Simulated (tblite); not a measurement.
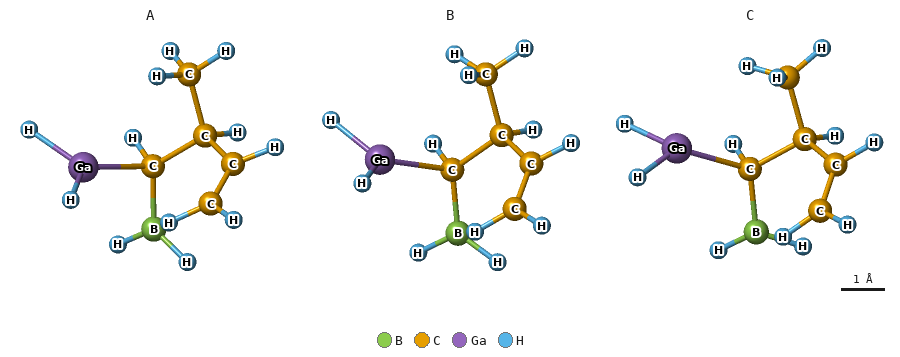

3 geometries from one relaxation of C5H12BGa, in shuffled order. Style: ball-and-stick. Shown at a tilt.

Theory: GFN2-xTB geometry optimisation, gas phase in tblite. 

### Order the frames from highest to lowest energy.

C, B, A. They are steps 0, 21, 103, at +22.2 kcal/mol, +3.98 kcal/mol relative to the last. The energy falls by 22.2 kcal/mol in 103 geometry steps. An H atom moves most after the best rigid fit: 0.98 Å. Largest moves by element: H 0.98 Å, Ga 0.47 Å, C 0.31 Å, B 0.27 Å. Some distances before and after: Ga–H 1.654 → 1.599 Å, Ga–H 1.550 → 1.591 Å, C–H 1.137 → 1.103 Å, C–Ga 2.060 → 2.085 Å. Among the angles between lasting bonds that change: B–C–Ga 117.4° → 100.6°, H–Ga–H 96.2° → 110.3°, B–C–C 115.5° → 123.1°. Among other motions, groups turn about C–C by about 30°. The run took 0.85 s on 1 thread of AMD EPYC 7R43 64-Core Processor (shared host).
